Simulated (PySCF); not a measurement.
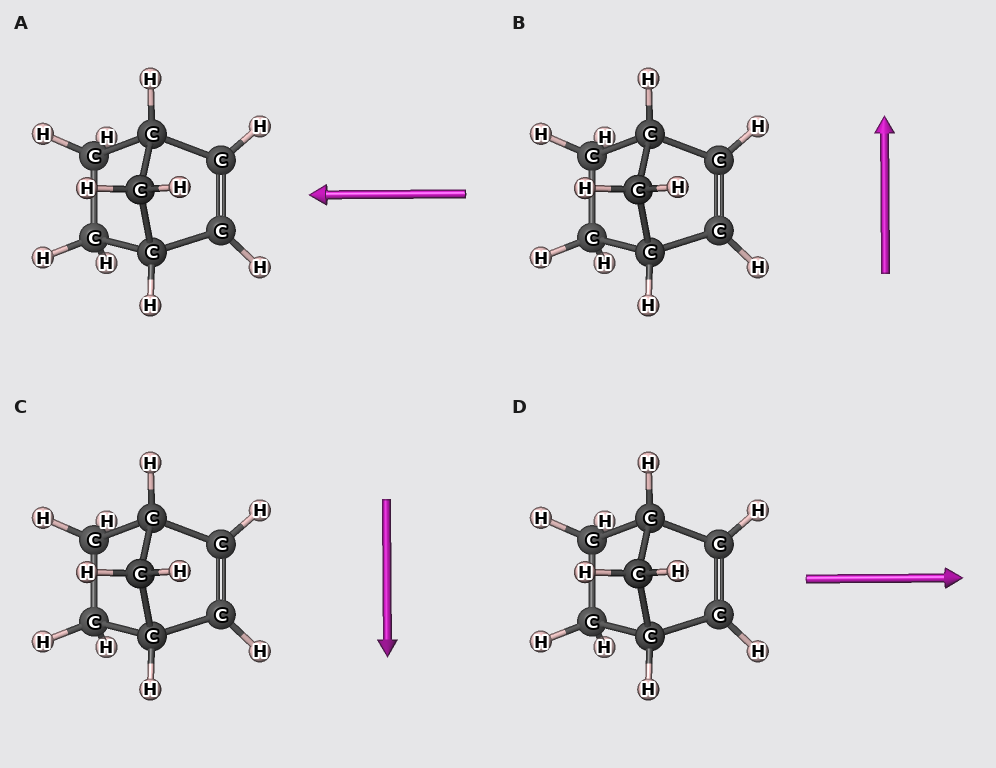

The same molecule four times, each with an arrow. The computed structure is the end point of a GFN2-xTB optimisation. No frequency run is at hand to confirm it as a minimum. Method: PBE0/pcSseg-1, gas phase (PySCF 2.14.0).

Which arrow points along the dipole moment, from the negative to the positive end?

A. The dipole moment is 0.31 D.

Timing: the PBE0/pcSseg-1 NMR shielding run behind this (17 atoms in its input) took 20 s on one thread (processor not recorded).
